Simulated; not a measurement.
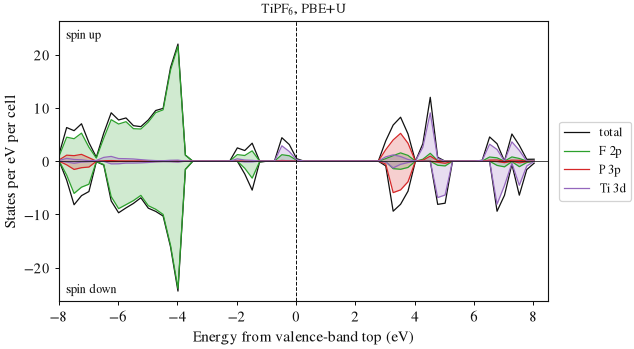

Density of states. Energies are counted from the top of the valence band. The partial curves are projected on Löwdin-orthogonalised atomic shells. Spin-down states are drawn negative.

System: TiPF$_{6}$, space group R-3 (No. 148), 16 atoms in the cell, a structure borrowed from another compound.

```yaml
crystal:
  lattice:
    - [4.97009, 8.60845, 0.00000]
    - [-2.48505, 4.30422, 0.00000]
    - [-2.48505, 1.43474, 4.40523]
  atoms:
    - { symbol: Ti, position: [0.00000, 0.00000, 0.00000] }
    - { symbol: Ti, position: [0.50000, 0.00000, 0.00000] }
    - { symbol: P, position: [0.25000, 0.00000, 0.50000] }
    - { symbol: P, position: [0.75000, 0.00000, 0.50000] }
    - { symbol: F, position: [0.11950, 0.85900, 0.76000] }
    - { symbol: F, position: [0.61950, 0.85900, 0.76000] }
    - { symbol: F, position: [0.45100, 0.47900, 0.76000] }
    - { symbol: F, position: [0.95100, 0.47900, 0.76000] }
    - { symbol: F, position: [0.30950, 0.14200, 0.76000] }
    - { symbol: F, position: [0.80950, 0.14200, 0.76000] }
    - { symbol: F, position: [0.38050, 0.14100, 0.24000] }
    - { symbol: F, position: [0.88050, 0.14100, 0.24000] }
    - { symbol: F, position: [0.04900, 0.52100, 0.24000] }
    - { symbol: F, position: [0.54900, 0.52100, 0.24000] }
    - { symbol: F, position: [0.19050, 0.85800, 0.24000] }
    - { symbol: F, position: [0.69050, 0.85800, 0.24000] }
```

DFT with PBE, PAW plane waves, U = 6.51 eV, J = 0.4 eV on Ti d, spin-polarised, 3×5×4 k mesh, Fermi-Dirac smearing of 0.089 eV.

Q: Metal or insulator, going by the density of states?

A: There is a gap; over the k points computed it is 2.84 eV.

Q: Where is the centre of the Ti 3d band?

A: Over the range shown, the centre of the Ti 3d weight lies 3.8 eV above the valence-band top, and about 20 % of the shell is filled. The centres of the two spins are 2.0 eV apart (the exchange splitting).

The run kept no symmetry, so the electronic state (orbital or magnetic order) can be less symmetric than the lattice. The structure was built from a prototype or by substitution, so it need not be a known phase. The atoms aren't at rest in this cell (largest force 3.3 eV/Å), so the relaxed material can differ. The cell is at 19 GPa in this functional.

Cost: the run behind this (16 atoms in its input) took 37 s (wall time) on 2 threads (processor not recorded). Command: `dft run input.yaml --threads 2 --pin off --max-ram 5120MiB --backend cpu --events-out ev --progress --plain --runs-dir out`. The program was a development build.
